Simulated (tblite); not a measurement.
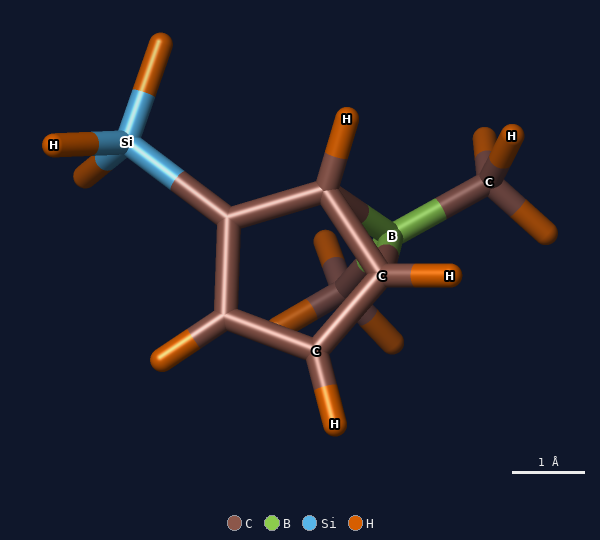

The structure (stick view, seen at a tilt).

## C7H13BSi: relaxed scan

- system: C7H13BSi
- method: GFN2-xTB relaxed scan under a harmonic restraint, gas phase (tblite 0.8.0)

### The input
```
{"job": {"xc": "GFN2-xTB", "basis": "xTB", "coordinate": [["d", [1, 3], 1], ["d", [1, 8], -1]], "kind": "drive"}, "charge": 0, "multiplicity": 1}
C     -2.380239     0.372961     1.042062
B     -1.127651    -0.153827     0.213718
C     -0.933239    -1.725315     0.107241
C     -0.638810     0.917885    -1.064120
C      0.084218     0.219671    -2.057540
C      1.299701    -0.183656    -1.533283
C      1.414566     0.254062    -0.210995
Si     2.825360    -0.124074     0.959087
C      0.216053     0.940151     0.122960
H     -2.366858     1.444157     1.229322
H     -2.467697    -0.124305     2.006178
H     -3.305454     0.155286     0.508587
H     -1.821824    -2.193307    -0.315553
H     -0.084246    -2.035823    -0.496225
H     -0.802210    -2.165893     1.094678
H     -1.425061     1.620929    -1.278184
H     -0.289872    -0.014656    -3.039023
H      2.037870    -0.770720    -2.051600
H      2.551609     0.506676     2.253419
H      2.959622    -1.574742     1.134654
H      4.073432     0.408404     0.401967
H      0.155208     1.670058     0.911779
```

The first line tells a small driver script what to run in tblite; the rest is the geometry in Å.

Command:
```bash
OMP_NUM_THREADS=1 python <driver script> task.json out
```

### What the program printed
```
point  coordinate     E/eV
  0      0.102     -667.33752
  1      0.199     -667.34614
  2      0.297     -667.35685
  3      0.396     -667.37729
  4      0.493     -667.40062
  5      0.586     -667.41924
  6      0.679     -667.43269
  7      0.770     -667.43948
```

### Results in brief

| quantity | value |
| --- | --- |
| outcome | converged |
| hardware | 1 CPU thread, shared host |
| wall time | 1.7 s |
| peak memory | 0.2 GiB |

Hardware: one thread of Arm Neoverse V2. The machine was shared with other jobs.
